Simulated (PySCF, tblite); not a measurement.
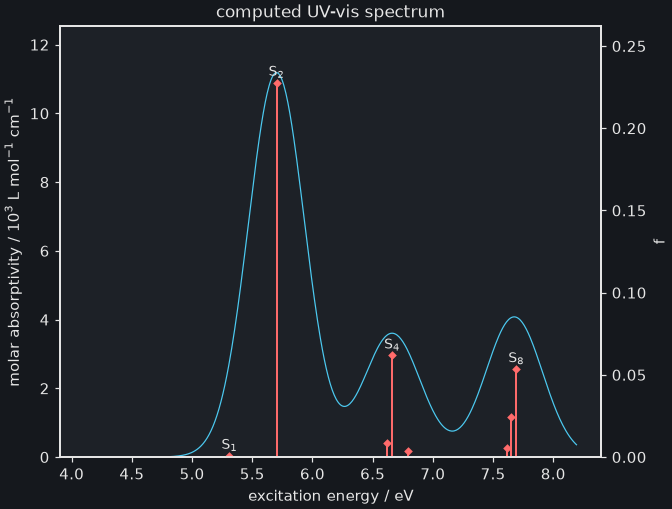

Vertical TDDFT excitations, CAM-B3LYP/def2-SVPD with PySCF 2.14.0, at a GFN2-xTB geometry (a minimum by its frequencies), gas phase. The lowest 8 singlet states are shown; each is broadened by a Gaussian of 1/e half-width 0.33 eV. Sticks give oscillator strengths (right axis).

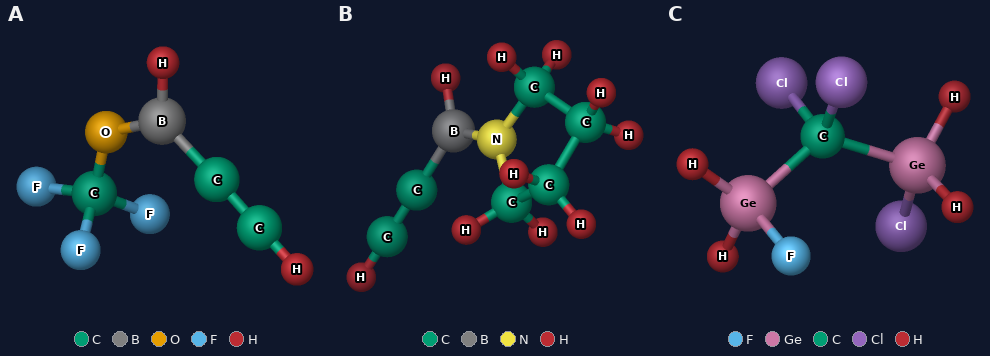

Which molecule gives this spectrum? The candidates are drawn in the second picture.

Answer. Structure B, C₆H₁₀BN, SMILES C#CBN1CCCC1. Its lowest singlet lies at 5.31 eV (f = 0.001) and the brightest of those computed is S2 at 5.70 eV (217 nm), f = 0.228, mainly HOMO → LUMO (84 %).

Caveats: the tight-binding geometry is rougher than a DFT one and adds to the error; one conformer of a flexible molecule; core orbitals are frozen in the response.
